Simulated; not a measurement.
# Electrostatic potential of Ca/Ru(0001)

A slab of Ca/Ru(0001) between vacuum on both sides (PBE, 6 × 6 k-points in the plane). The curve is the electrostatic potential energy of an electron, averaged over planes parallel to the surface; zero is the Fermi level.

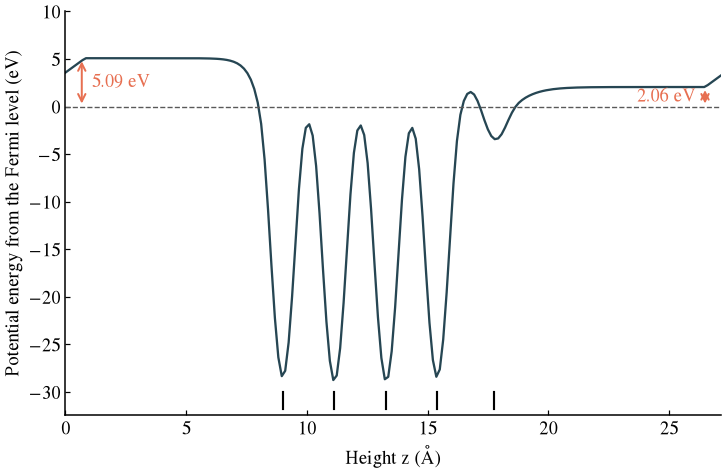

Away from the slab the potential is flat, and its height above the Fermi level is the work function: 2.06 eV on the upper face and 5.09 eV on the lower one. The difference of 3.03 eV is the step that the slab's dipole makes between its two sides. The kink at the cell's edge is the counter-step of the dipole correction. The ticks at the foot mark the five atomic layers, the adsorbate among them, 8.8 Å from the first to the last. There is one Ca atom to 25.3 Å² of surface. Ca sits on the upper face alone, in fcc hollows; whether it would rather sit elsewhere isn't told here. The lower face is bare. Near the atoms the curve depends on how their cores are smoothed; only its flat parts count here. With so few layers the work function can still change by about a tenth of an eV as the slab grows.

Unless a measurement is named, the values are calculated.

Run time: 84 s on 4 threads of Intel Xeon Platinum 8488C (Sapphire Rapids), shared host (relaxation of atoms and DOS, PBE, CaRu16, 17 atoms, k-mesh 6×6×1, cutoff 420 eV).
